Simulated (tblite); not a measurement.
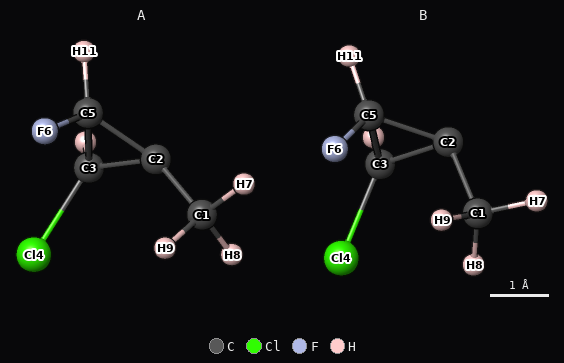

Two geometries of C4H5ClF (multiplicity 2), drawn at one scale. One is the start of a relaxation, the other its converged end. A ball-and-stick model, seen from a free direction.

Level of theory: GFN2-xTB geometry optimisation, gas phase in tblite. 

Q: Which geometry has the lower energy?

A: Structure A is the relaxed one. After 70 geometry steps the energy has fallen by 56.4 kJ/mol. The largest move after the best rigid fit is that of an H atom, 0.72 Å. Largest moves by element: H 0.72 Å, Cl 0.45 Å, C 0.35 Å, F 0.34 Å. Near-neighbour distances that change, for instance: C–C 1.540 → 1.467 Å, C–C 1.520 → 1.453 Å, C–C 1.497 → 1.461 Å, C–H 1.115 → 1.088 Å. Among the angles between lasting bonds that change: C–C–C 110.1° → 133.1°, C–C–C 115.5° → 132.4°, Cl–C–C 113.9° → 120.2°. Among other motions, torsion angles change about C–C by about 40°. Cost: 0.26 s on 1 thread of Arm Neoverse V2, on a shared host.
